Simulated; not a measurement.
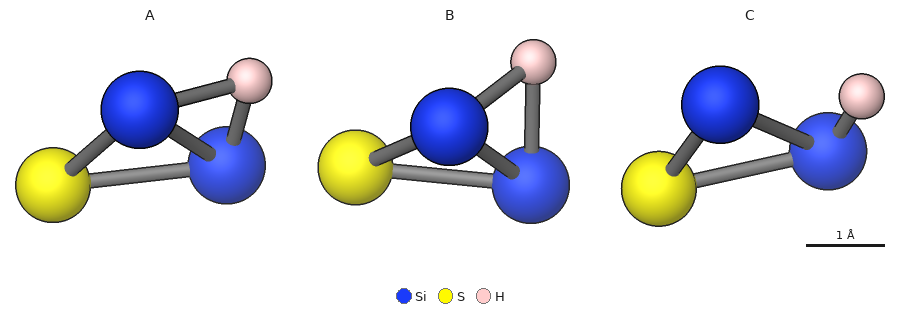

3 geometries from one relaxation of Si2HS (charge −1), in shuffled order. Style: ball-and-stick. Shown from a free direction.

Method: RKS PBE-D4/def2-SVPD. Settings: force threshold 0.03 eV/Å; at most 250 steps.

Q: Order the frames from highest to lowest energy.

A: C, A, B. They are steps 0, 3, 8, at +34.8 kcal/mol, +14.8 kcal/mol relative to the last. After 8 geometry steps the energy has fallen by 34.8 kcal/mol. Largest force component: 2.1 eV/Å at the start, 0.015 eV/Å at the end. The atom that moves furthest after the best rigid fit is the H atom (0.58 Å). By element the largest moves are H 0.58 Å, Si 0.52 Å, S 0.33 Å. Among the contacts that change: Si–Si 2.645 → 2.284 Å, H–Si 1.420 → 1.770 Å, H–Si 2.096 → 1.758 Å, S–Si 2.160 → 2.286 Å. Bond angles that change, for instance: S–Si–H 103.3° → 85.8°, Si–S–Si 72.9° → 60.0°, Si–Si–S 51.3° → 60.1°. The run took 12 s on 2 threads of Intel Xeon Platinum 8259CL @ 2.50GHz, on a shared host.
